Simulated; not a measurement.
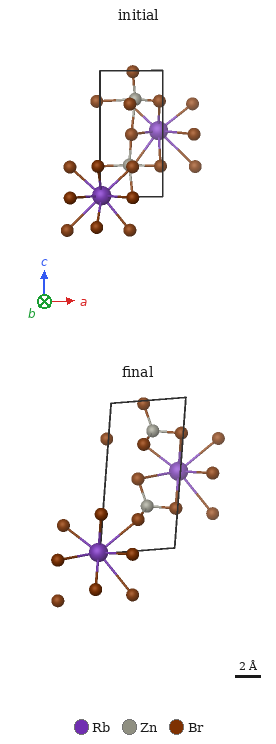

The structure of crystalline RbZnBr3 (built on the KZnF3-221 type type) before (top) and after (bottom) a relaxation, at one scale.

The picture is a ball-and-stick view of the cell of the calculation, seen along the b axis.

Case: shaken.

Theory: DFT, PBEsol, plane waves, PAW. (plane-wave cutoff 420 eV; k-point mesh 4 × 4 × 2; occupations fermi dirac; smearing width 0.05 eV; no spin polarisation; cell and atoms relaxed; force threshold 0.01 eV/Å; at most 120 steps)

Q: Describe what moved and what it gained.

A: The energy falls by 1.934 eV per cell of the calculation in 33 accepted moves (38 points after the start). The largest force component goes from 6.1 to 0.005 eV/Å. Pressure: 4.05 GPa at the start and 0.00 GPa at the end. The line search rejected the trial steps at points 11, 21, 36 of the run, counted from 0. At 2 points the geometry stayed and the basis and grid were re-selected for the new cell (energy shift of 58.9 meV per cell of the calculation at most each time). The atom that moves furthest relative to the cell is a Zn atom (0.98 Å along [3 0 1]). Largest moves by element: Zn 0.98 Å, Br 0.61 Å, Rb 0.35 Å. Cell: a 5.152 → 6.168 Å (+19.7 %), b 5.217 → 4.158 Å (−20.3 %), c 10.370 → 12.412 Å (+19.7 %), β 89.8° → 81.2°, γ 89.2° → 90.0°. Volume +12.9 %. Among the contacts that change: Br–Rb 3.666 → 5.195 Å, Br–Zn 2.736 → 4.143 Å, Br–Zn 2.590 → 3.846 Å, Br–Zn 2.913 → 4.139 Å. Near contacts open, among them: Br–Rb (3.67 → 5.20 Å), Br–Zn (2.59 → 3.85 Å), Br–Zn (2.74 → 4.14 Å), Br–Zn (2.91 → 4.14 Å). Among the angles between lasting bonds that change: Zn–Br–Zn 166.5° → 114.4°, Br–Zn–Br 166.5° → 114.4°, Br–Zn–Br 154.6° → 114.4°. The space group (tolerance 0.01 Å) goes from P1 (No. 1) to Pm (No. 6). The run took 8.4 min on 2 threads of Arm Neoverse V1, with other jobs on the host, peak memory 0.66 GiB.
